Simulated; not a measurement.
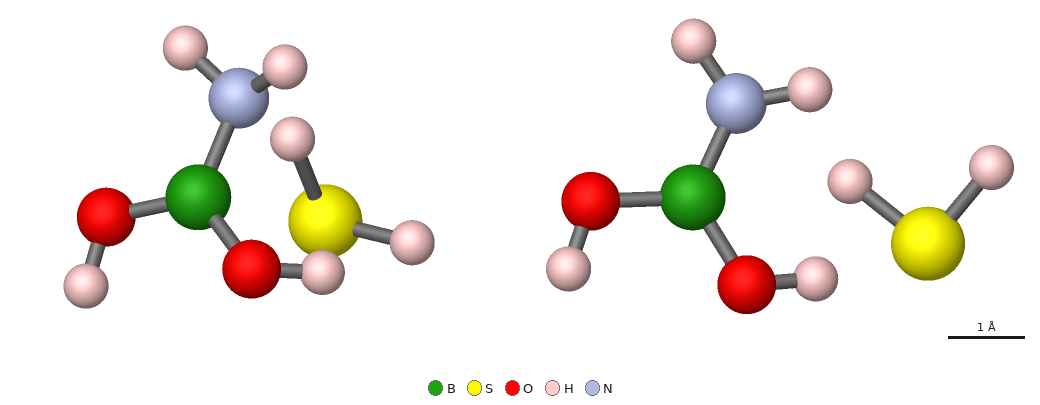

Two geometries of BNH$_{6}$SO$_{2}$ (started from a transition state, displaced along its imaginary mode), drawn at one scale. One is the start of a relaxation, the other its converged end. A ball-and-stick model, seen at a tilt.

Level of theory: RKS PBE0-D4/def2-TZVP. Settings: force threshold 0.005 eV/Å; at most 200 steps.

Which of the two is the end point?

Answer. The right one is the relaxed one. The energy falls by 0.726 eV in 55 accepted moves (59 points after the start). The largest force component goes from 1.2 to 0.003 eV/Å. The line search rejected the trial steps at points 14, 20, 23, 44 of the run. The forces were under the threshold at step 13, but the run went on from there. The largest move after the best rigid fit is that of an H atom, 1.28 Å. Largest moves by element: H 1.28 Å, S 1.20 Å, O 0.92 Å, B 0.35 Å, N 0.32 Å. Some distances before and after: H–N 1.468 → 2.745 Å, H–S 1.520 → 1.345 Å, B–N 1.465 → 1.421 Å, B–O 1.353 → 1.371 Å. Among the angles between lasting bonds that change: B–N–H 113.3° → 119.5°, B–N–H 116.1° → 122.0°, H–S–H 96.1° → 92.6°. Groups turn about B–O by about 30°. Cost: 110 s on 8 threads of Arm Neoverse V1, with other jobs on the host.
